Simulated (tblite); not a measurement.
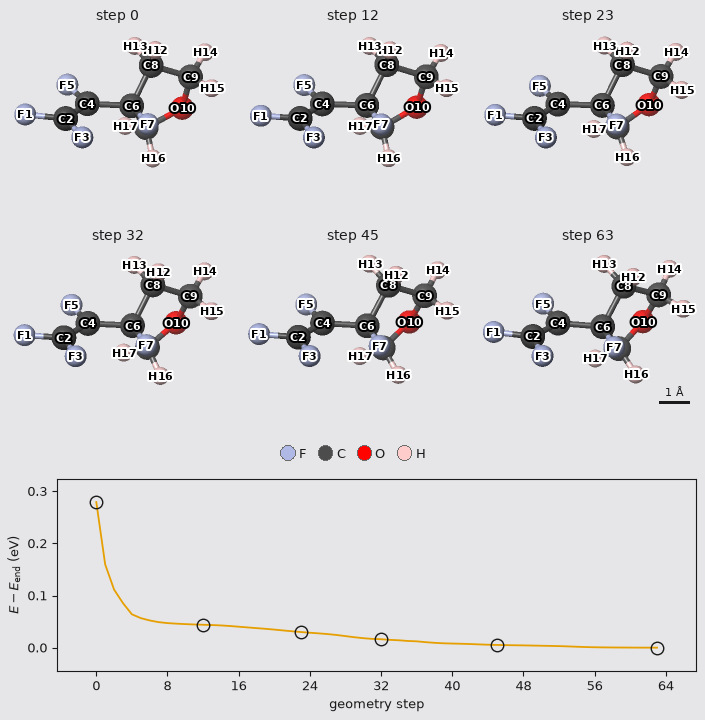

Frames of a relaxation of C6H6F4O, marked on the history of the run. Style: ball-and-stick. Shown at a tilt.

Computed with GFN2-xTB geometry optimisation, gas phase in tblite. 

Question: What happens along the run?

Answer: An H atom moves most after the best rigid fit: 0.50 Å. Largest moves by element: H 0.50 Å, O 0.43 Å, F 0.34 Å, C 0.20 Å. Among the contacts that change: C–F 1.368 → 1.324 Å, C–O 1.446 → 1.402 Å, C–C 1.527 → 1.555 Å, C–F 1.373 → 1.347 Å. Bond angles that change, for instance: F–C–F 118.7° → 110.6°, F–C–C 119.4° → 123.8°, C–C–H 111.6° → 107.6°. Groups turn about C–O by about 30°, C–C by about 30°. The energy falls by 0.279 eV in 63 geometry steps. From step 0 to 12: an F atom moves most (0.12 Å), energy −0.235 eV. From step 12 to 23: the O atom moves most (0.15 Å), energy −0.014 eV. From step 23 to 32: H atoms move most (0.14 Å), energy −0.014 eV. From step 32 to 45: an H atom moves most (0.13 Å), energy −0.011 eV. From step 45 to 63: an H atom moves most (0.14 Å), energy −0.005 eV.

```
step  E − E(0), eV
   0        0.0000
   1       -0.1196
   2       -0.1678
   3       -0.1938
   4       -0.2152
   5       -0.2225
   6       -0.2270
   7       -0.2302
   8       -0.2321
   9       -0.2331
  10       -0.2340
  13       -0.2358
  16       -0.2390
  18       -0.2417
  21       -0.2461
  24       -0.2505
  27       -0.2549
  30       -0.2610
  32       -0.2630
  35       -0.2663
  38       -0.2699
  41       -0.2717
  43       -0.2729
  46       -0.2743
  49       -0.2751
  52       -0.2762
  55       -0.2780
  57       -0.2786
  60       -0.2790
  63       -0.2792
```
